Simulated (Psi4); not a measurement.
# BH$_{3}$F (charge −1): property calculation (part 1 of 2)

System: BH$_{3}$F, charge −1, SMILES [H][B-]([H])([H])F.
Method: LC-VV10/def2-TZVPPD, UKS (Psi4 1.11).

The geometry comes from this level: GFN2-xTB.

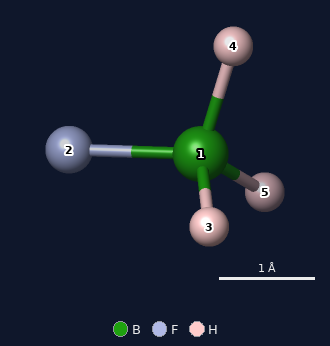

*The input geometry (ball-and-stick view, seen at a tilt; atoms are numbered from 1 in the order of the input).*

Input file (input.dat)
```
memory 1.6 GB

molecule molecule1 {
  -1 1
  B
  F 1 R2
  H 1 R3 2 A3
  H 1 R4 3 A4 2 D4
  H 1 R5 3 A5 4 D5

  R2 = 1.446574
  R3 = 1.22655
  A3 = 108.38923
  R4 = 1.22791
  A4 = 110.50736
  D4 = 118.62289
  R5 = 1.22618
  A5 = 110.5727
  D5 = 122.69625
}

set reference uks
set scf_type df

energy_value, wavefunction = energy('lc-vv10/def2-TZVPPD', return_wfn=True)
oeprop(wavefunction, 'NO_OCCUPATIONS', 'MBIS_CHARGES', 'WIBERG_LOWDIN_INDICES', 'LOWDIN_CHARGES', 'MULTIPOLE(3)', title='LC-VV10')
print_variables()
```

Launched with:
```bash
psi4 input.dat output.dat -n 1
```

Log
```
Psi4 1.11 release

   => Loading Basis Set <=

    Name: DEF2-TZVPPD
    Role: ORBITAL
    Keyword: BASIS

         ---------------------------------------------------------
                                   SCF
                              UKS Reference
                        1 Threads,   1525 MiB Core
         ---------------------------------------------------------

  ==> Geometry <==

    Molecular point group: c1
    Full point group: C1

    Geometry (in Angstrom), charge = -1, multiplicity = 1:

       Center              X                  Y                   Z               Mass
    ------------   -----------------  -----------------  -----------------  -----------------
         B            0.000073530029     0.000023657492    -0.796598087306    11.009305360000
         F            0.000073530029     0.000023657492     0.649975912694    18.998403162730
         H            0.000073530029     1.163940284110    -1.183538636721     1.007825032230
         H           -1.009469308894    -0.581987349058    -1.183701965786     1.007825032230
         H            1.007206442824    -0.582657330255    -1.183487677347     1.007825032230

  Running in c1 symmetry.

  Rotational constants: A =      4.11335  B =      0.79158  C =      0.79152 [cm^-1]
  Rotational constants: A = 123315.24822  B =  23730.96496  C =  23729.22311 [MHz]
  Nuclear repulsion =   30.296985243931267

  Charge       = -1
  Multiplicity = 1
  Electrons    = 18
  Nalpha       = 9
  Nbeta        = 9

  ==> Algorithm <==

  SCF Algorithm Type is DF.
  DIIS enabled.
  MOM disabled.
  Fractional occupation disabled.
  Guess Type is SAD.
  Energy threshold   = 1.00e-06
  Density threshold  = 1.00e-06
  Integral threshold = 1.00e-12

  ==> Primary Basis <==

  Basis Set: DEF2-TZVPPD
    Blend: DEF2-TZVPPD
    Number of shells: 48
    Number of basis functions: 128
    Number of Cartesian functions: 143
    Spherical Harmonics?: true
    Max angular momentum: 3

  ==> DFT Potential <==

   => LibXC <=

    Version 7.1.2

   => Composite Functional: LC-VV10 <=

    LC-VV10 GGA Exchange-Correlation Functional

    Deriv               =              1
    GGA                 =           TRUE
    Meta                =          FALSE

    Exchange Hybrid     =          FALSE
    MP2 Hybrid          =          FALSE

   => Exchange Functionals <=

    1.0000   HJS screened exchange PBE version [omega = 0.4500]

   => Exact (HF) Exchange <=

    1.0000            HF,LR [omega = 0.4500]

   => Correlation Functionals <=

    1.0000   Perdew, Burke & Ernzerhof

   => LibXC Density Thresholds  <==

    XC_HYB_GGA_XC_LC_VV10:  1.00E-15

   => VV10 Non-Local Parameters <=

    VV10 B              =     6.3000E+00
    VV10 C              =     8.9000E-03

   => Molecular Quadrature <=

    Radial Scheme          =       TREUTLER
    Pruning Scheme         =           NONE
    Nuclear Scheme         =       TREUTLER

    Blocking Scheme        =         OCTREE
    BS radius alpha        =              1
    Pruning alpha          =              1
    Radial Points          =             75
    Spherical Points       =            302
    Total Points           =         110301
    Total Blocks           =            880
    Max Points             =            256
    Max Functions          =            128
    Weights Tolerance      =       1.00E-15

   => Loading Basis Set <=

    Name: (DEF2-TZVPPD AUX)
    Role: JKFIT
    Keyword: DF_BASIS_SCF

  ==> Integral Setup <==

  DFHelper Memory: AOs need 0.079 GiB; user supplied 0.744 GiB.
  SCF_SUBTYPE=INCORE selected. In-core MEM_DF algorithm will be used.
  Using in-core AOs.

  ==> MemDFJK: Density-Fitted J/K Matrices <==

    J tasked:                   Yes
    K tasked:                    No
    wK tasked:                  Yes
    Omega:                4.500E-01
    Memory [MiB]:               762
    Algorithm:                 Core
    Schwarz Cutoff:           1E-12
    Mask sparsity (%):       0.0244
    Fitting Condition:        1E-10

   => Auxiliary Basis Set <=

  Basis Set: (DEF2-TZVPPD AUX)
    Blend: DEF2-UNIVERSAL-JKFIT
    Number of shells: 68
    Number of basis functions: 206
    Number of Cartesian functions: 242
    Spherical Harmonics?: true
    Max angular momentum: 4

  Cached 100.0% of DFT collocation blocks in 0.373 [GiB].

  Minimum eigenvalue in the overlap matrix is 2.3445850432E-04.
  Reciprocal condition number of the overlap matrix is 2.6669576702E-05.
    Using symmetric orthogonalization.

  ==> Pre-Iterations <==

  SCF Guess: Superposition of Atomic Densities via on-the-fly atomic UHF (no occupation information).

   -------------------------
    Irrep   Nso     Nmo
   -------------------------
     A        128     128
   -------------------------
    Total     128     128
   -------------------------

  ==> Iterations <==

                           Total Energy        Delta E     RMS |[F,P]|

   @DF-UKS iter SAD:  -125.61916721233369   -1.25619e+02   0.00000e+00
   @DF-UKS iter   1:  -126.36425618950602   -7.45089e-01   3.73474e-03 DIIS/ADIIS
   @DF-UKS iter   2:  -126.40936888313782   -4.51127e-02   3.63800e-03 DIIS/ADIIS
   @DF-UKS iter   3:  -126.46840140184455   -5.90325e-02   4.74138e-04 DIIS/ADIIS
   @DF-UKS iter   4:  -126.46981774409137   -1.41634e-03   8.64251e-05 DIIS
   @DF-UKS iter   5:  -126.46990291449984   -8.51704e-05   1.72687e-05 DIIS
   @DF-UKS iter   6:  -126.46990964939296   -6.73489e-06   4.06338e-06 DIIS
   @DF-UKS iter   7:  -126.46991009926650   -4.49874e-07   6.79780e-07 DIIS
  Energy and wave function converged.

  ==> Post-Iterations <==

   Electrons on quadrature grid:
      Nalpha   =    9.0000001645 ; deviation = 1.645e-07
      Nbeta    =    9.0000001645 ; deviation = 1.645e-07
      Ntotal   =   18.0000003290 ; deviation = 3.290e-07

   @Spin Contamination Metric:  -1.776356839E-14
   @S^2 Expected:                0.000000000E+00
   @S^2 Observed:               -1.776356839E-14
   @S   Expected:                0.000000000E+00
   @S   Observed:                0.000000000E+00

    Orbital Energies [Eh]
    ---------------------

    Alpha Occupied:

       1A    -24.200229     2A     -6.489078     3A     -1.036371
       4A     -0.434780     5A     -0.312117     6A     -0.312052
       7A     -0.303682     8A     -0.167030     9A     -0.166818

    Alpha Virtual:

      10A      0.185189    11A      0.255168    12A      0.292365
      13A      0.292383    14A      0.314434    15A      0.314435
      16A      0.320233    17A      0.340230    18A      0.340242
      19A      0.369953    20A      0.408312    21A      0.408375
      22A      0.420245    23A      0.500628    24A      0.507410
      25A      0.507557    26A      0.535974    27A      0.536783
      28A      0.574437    29A      0.574583    30A      0.604227
      31A      0.612328    32A      0.612342    33A      0.658418
      34A      0.658435    35A      0.691484    36A      0.726825
      37A      0.825241    38A      0.825300    39A      0.879574
      40A      0.911566    41A      0.911588    42A      0.953640
      43A      0.953688    44A      0.961941    45A      1.010943
      46A      1.011125    47A      1.088193    48A      1.220441
      49A      1.220715    50A      1.312537    51A      1.315325
      52A      1.315475    53A      1.331459    54A      1.378927
      55A      1.378950    56A      1.388667    57A      1.444164
      58A      1.606548    59A      1.606931    60A      1.720940
      61A      1.721520    62A      1.727285    63A      1.822335
      64A      1.822852    65A      1.871056    66A      1.905990
      67A      2.280650    68A      2.280656    69A      2.323534
      70A      2.374470    71A      2.374600    72A      2.502791
      73A      2.503073    74A      2.507378    75A      2.735317
      76A      2.735447    77A      2.752745    78A      2.841362
      79A      2.841459    80A      2.842794    81A      3.132717
      82A      3.132943    83A      3.329415    84A      3.473264
      85A      3.473847    86A      3.535746    87A      3.654068
      88A      3.695498    89A      3.695710    90A      3.914968
      91A      3.915058    92A      4.083823    93A      4.193927
      94A      4.194325    95A      4.391448    96A      4.401201
      97A      4.405161    98A      4.405337    99A      4.422596
     100A      4.547964   101A      4.548313   102A      4.602663
     103A      4.617026   104A      4.618640   105A      4.813870
     106A      4.898783   107A      4.899126   108A      4.900537
     109A      5.057383   110A      5.057879   111A      5.124599
     112A      5.342816   113A      5.343020   114A      5.452795
     115A      7.267928   116A      7.275383   117A      7.415056
     118A      7.415077   119A      7.556387   120A      7.556565
     121A      7.560328   122A      8.888508   123A      8.888525
     124A      9.144497   125A      9.144742   126A      9.280928
     127A     16.151843   128A     57.635086

    Beta Occupied:

       1A    -24.200229     2A     -6.489078     3A     -1.036371
       4A     -0.434780     5A     -0.312117     6A     -0.312052
       7A     -0.303682     8A     -0.167030     9A     -0.166818

    Beta Virtual:

      10A      0.185189    11A      0.255168    12A      0.292365
      13A      0.292383    14A      0.314434    15A      0.314435
      16A      0.320233    17A      0.340230    18A      0.340242
      19A      0.369953    20A      0.408312    21A      0.408375
      22A      0.420245    23A      0.500628    24A      0.507410
      25A      0.507557    26A      0.535974    27A      0.536783
      28A      0.574437    29A      0.574583    30A      0.604227
      31A      0.612328    32A      0.612342    33A      0.658418
      34A      0.658435    35A      0.691484    36A      0.726825
      37A      0.825241    38A      0.825300    39A      0.879574
      40A      0.911566    41A      0.911588    42A      0.953640
      43A      0.953688    44A      0.961941    45A      1.010943
      46A      1.011125    47A      1.088193    48A      1.220441
      49A      1.220715    50A      1.312537    51A      1.315325
      52A      1.315475    53A      1.331459    54A      1.378927
      55A      1.378950    56A      1.388667    57A      1.444164
      58A      1.606548    59A      1.606931    60A      1.720940
      61A      1.721520    62A      1.727285    63A      1.822335
      64A      1.822852    65A      1.871056    66A      1.905990
      67A      2.280650    68A      2.280656    69A      2.323534
      70A      2.374470    71A      2.374600    72A      2.502791
      73A      2.503073    74A      2.507378    75A      2.735317
      76A      2.735447    77A      2.752745    78A      2.841362
      79A      2.841459    80A      2.842794    81A      3.132717
      82A      3.132943    83A      3.329415    84A      3.473264
      85A      3.473847    86A      3.535746    87A      3.654068
      88A      3.695498    89A      3.695710    90A      3.914968
      91A      3.915058    92A      4.083823    93A      4.193927
      94A      4.194325    95A      4.391448    96A      4.401201
      97A      4.405161    98A      4.405337    99A      4.422596
     100A      4.547964   101A      4.548313   102A      4.602663
     103A      4.617026   104A      4.618640   105A      4.813870
     106A      4.898783   107A      4.899126   108A      4.900537
     109A      5.057383   110A      5.057879   111A      5.124599
     112A      5.342816   113A      5.343020   114A      5.452795
     115A      7.267928   116A      7.275383   117A      7.415056
     118A      7.415077   119A      7.556387   120A      7.556565
     121A      7.560328   122A      8.888508   123A      8.888525
     124A      9.144497   125A      9.144742   126A      9.280928
     127A     16.151843   128A     57.635086

    Final Occupation by Irrep:
              A
    DOCC [     9 ]
    SOCC [     0 ]
    NA   [     9 ]
    NB   [     9 ]

  @DF-UKS Final Energy:  -126.46991009926650

   => Energetics <=

    Nuclear Repulsion Energy =             30.2969852439312675
    One-Electron Energy =                -239.2415668999169043
    Two-Electron Energy =                  94.2575591088886711
    DFT Exchange-Correlation Energy =     -11.8518676978155373
    Empirical Dispersion Energy =           0.0000000000000000
    VV10 Nonlocal Energy =                  0.0689801456460139
    Total Energy =                       -126.4699100992664995

  UHF NO Occupations:
  HONO-2 :    7  A 2.0000000
  HONO-1 :    8  A 2.0000000
  HONO-0 :    9  A 2.0000000
  LUNO+0 :   10  A 0.0000000
  LUNO+1 :   11  A 0.0000000
  LUNO+2 :   12  A 0.0000000
  LUNO+3 :   13  A 0.0000000

Computation Completed

Properties will be evaluated at   0.000000,   0.000000,   0.000000 [a0]

Properties computed using the SCF density matrix

 Multipole Moments:
```

Cost: the Psi4 run behind this (5 atoms in its input) took 29 s on one thread of Intel Xeon 6975P-C (Granite Rapids). The host was shared, so the time is rough.
